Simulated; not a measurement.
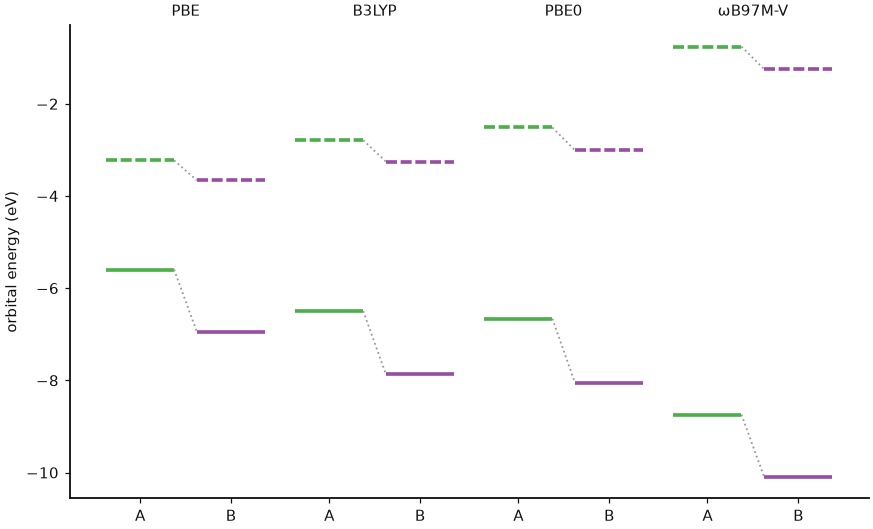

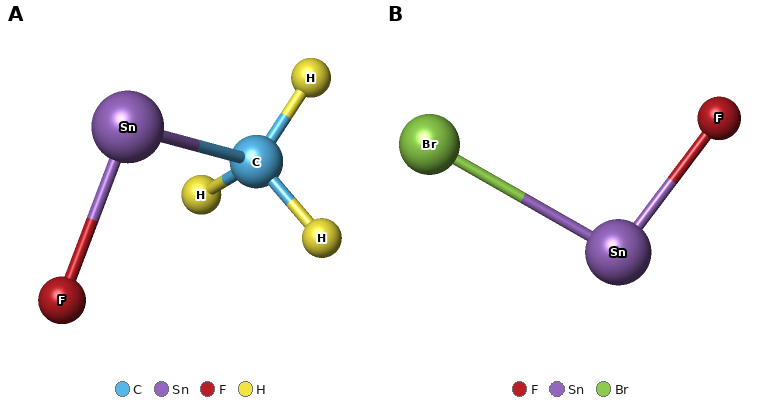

One change: A, CH₃FSn (SMILES [CH3][Sn][F]), becomes B, SnBrF (SMILES [F][Sn][Br]). CH₃ on Sn is replaced by Br. HOMO (solid) and LUMO (dashed) computed in def2-TZVPP at PBE0-D4/def2-TZVP geometries, both minima by their frequencies, gas phase.

**What does the change do to HOMO and LUMO?**

PBE: the HOMO falls by 1.35 eV, the LUMO falls by 0.43 eV, and the separation goes from 2.37 to 3.28 eV. B3LYP: the HOMO falls by 1.37 eV, the LUMO falls by 0.46 eV, and the separation goes from 3.71 to 4.61 eV. PBE0: the HOMO falls by 1.40 eV, the LUMO falls by 0.50 eV, and the separation goes from 4.15 to 5.05 eV. ωB97M-V: the HOMO falls by 1.35 eV, the LUMO falls by 0.49 eV, and the separation goes from 7.99 to 8.85 eV.

**Do the functionals agree on the effect?**

They agree on the direction for both levels; the HOMO shift lies between −1.40 and −1.35 eV and the LUMO shift between −0.50 and −0.43 eV, while the separations themselves differ by up to 5.6 eV between functionals.

Known limits of this run: core potentials past krypton; spin-orbit coupling is left out, and with Sn it can shift these values.
